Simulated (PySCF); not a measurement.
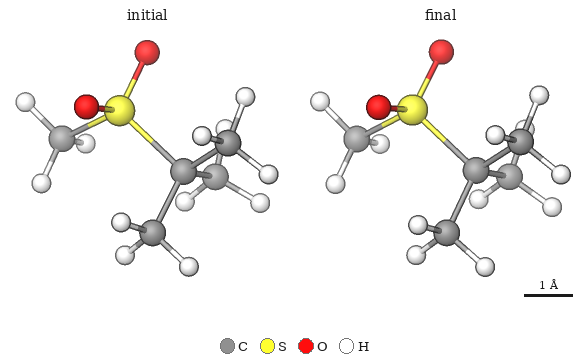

The structure of C₅H₁₂O₂S before (left) and after (right) a relaxation, at one scale.

Style: ball-and-stick. Shown at a tilt.

The start comes from GFN2-xTB.

Theory: PBE0-D3(BJ)/def2-SVP geometry optimisation, gas phase in PySCF. 

Summarise the run.

Answer. An H atom moves most after the best rigid fit: 0.12 Å. Largest moves by element: H 0.12 Å, O 0.06 Å, C 0.04 Å, S 0.03 Å. Near-neighbour distances that change, for instance: C–S 1.827 → 1.787 Å, O–S 1.440 → 1.465 Å, C–H 1.081 → 1.096 Å, C–S 1.851 → 1.840 Å. Bond angles that change, for instance: O–S–O 117.3° → 120.1°, S–C–H 105.9° → 103.7°. After 4 geometry steps the energy has fallen by 3.25 kcal/mol. Largest force component: 1.7 eV/Å at the start, 0.012 eV/Å at the end.

Timing: the PBE0-D3(BJ)/def2-SVP geometry optimisation behind this (20 atoms in its input) took 93 s of wall time on one thread (processor not recorded).
